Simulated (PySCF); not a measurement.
**C$_{3}$H$_{2}$FN$_{2}$S (doublet): density, localisation and related maps**

```tsv
atom	x (Å)	y (Å)	z (Å)
F	-2.2476	0.5379	0.3662
C	-1.4555	-0.4417	-0.0798
C	-0.0935	-0.2758	-0.1062
C	0.6462	0.8955	0.3111
N	1.9274	0.7732	0.1742
S	2.2589	-0.7136	-0.4439
N	0.7449	-1.2386	-0.5497
H	-1.9774	-1.3271	-0.3987
H	0.2102	1.7963	0.7016
```

Geometry: GFN2-xTB.

Method: UKS B3LYP, pcH-1 on C F H N S, non-relativistic, mean-field spin-orbit, GIAO (PySCF 2.14.0, density-fitted response routines).

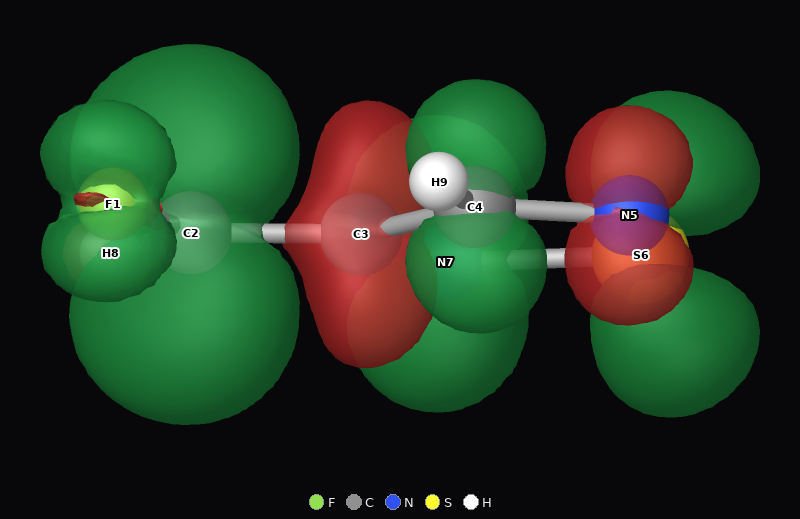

Figure 1. Isosurfaces of the spin density (α minus β) at +0.015 (green) and −0.015 e/Å³ (red), seen from one side.

### Which atoms carry the spin?

The unpaired spin (1 electron) lies mostly on C2 (about 0.5), N7 (about 0.2), S6 (about 0.1) and F1 (about 0.1), in electrons by Hirshfeld's partition, with opposite, polarisation-induced spin on N5.

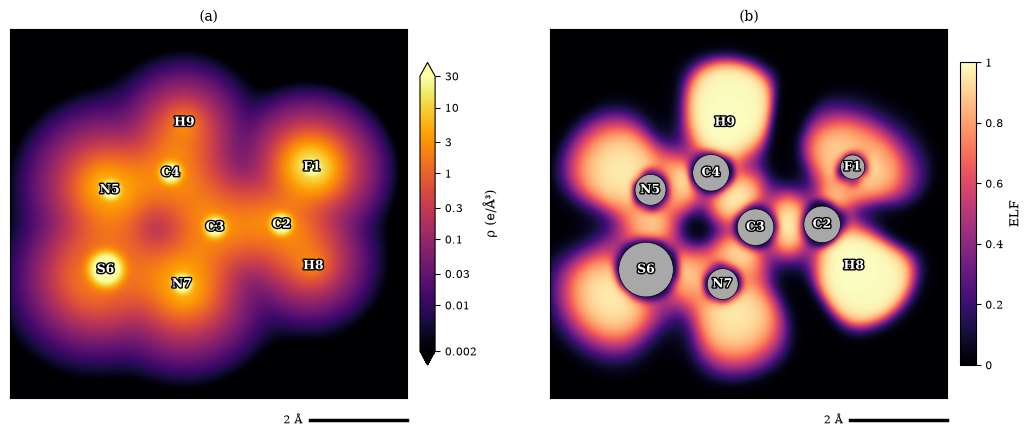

Figure 2. (a) electron density; (b) ELF on the molecular plane. Grey discs cover the atomic cores in the ELF map.

### Interpret the plot.

Atoms in the plane: F, C, N, S and H.
C–N (1.29 Å): ρ at the midpoint is about 2.7 e/Å³; the ELF peaks at about 0.90 between the atoms: a covalent bond.
C–F (1.34 Å): ρ is about 2.3 e/Å³ halfway; the ELF peaks at about 0.85 between the atoms: a polar covalent bond.
C–C (1.37 Å): ρ is about 2.2 e/Å³ halfway; the ELF peaks at about 0.95 between the atoms, as expected for a covalent bond.
S–N (1.61 Å): the density is about 1.7 e/Å³ at the midpoint; the ELF peaks at about 0.85 between the atoms (localised, covalent bonding).
C–H (1.07 Å): ρ at the midpoint is about 2.1 e/Å³; the ELF climbs to about 1 towards the hydrogen, as it does in any bond to H (a covalent bond by its length).
The ELF also peaks beside N7, S6, N5 and F1, away from the bonds: non-bonding electrons, paired or unpaired.

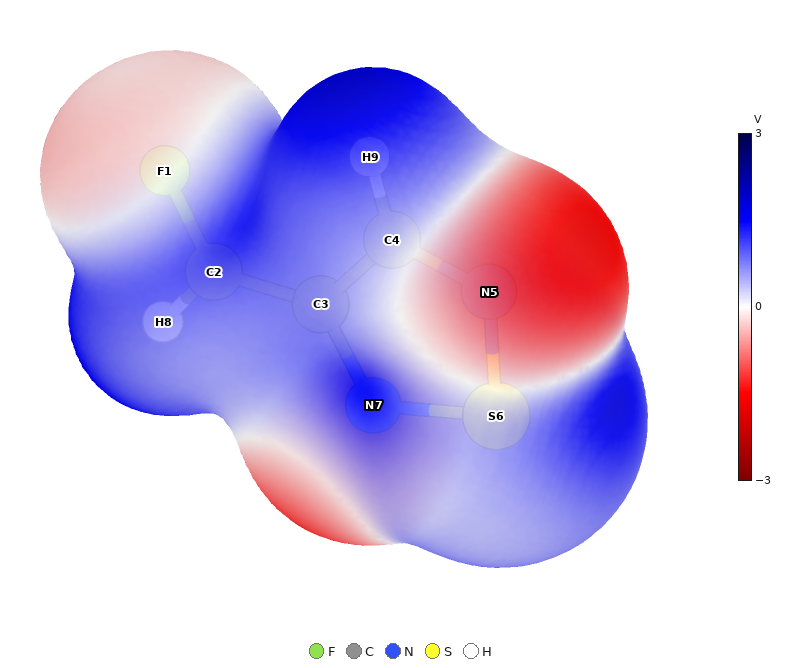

Figure 3. The electrostatic potential painted on the density surface at 0.004 e/bohr³, seen at a tilt; the colour scale runs from red (negative) to blue (positive).

### Describe the electrostatic potential map.

The most negative region (about −1.6 V, or −37 kcal/mol for a unit charge) lies over N5, the most positive (about +2.0 V, or +46 kcal/mol for a unit charge) over H8. N5 is a likely acceptor of a hydrogen bond.

Run time: the PySCF run behind this (9 atoms in its input) took 43 s (wall time) on one thread of Arm Neoverse V1, with a peak memory of 0.69 GiB. The host was shared with other jobs, which can slow a run.
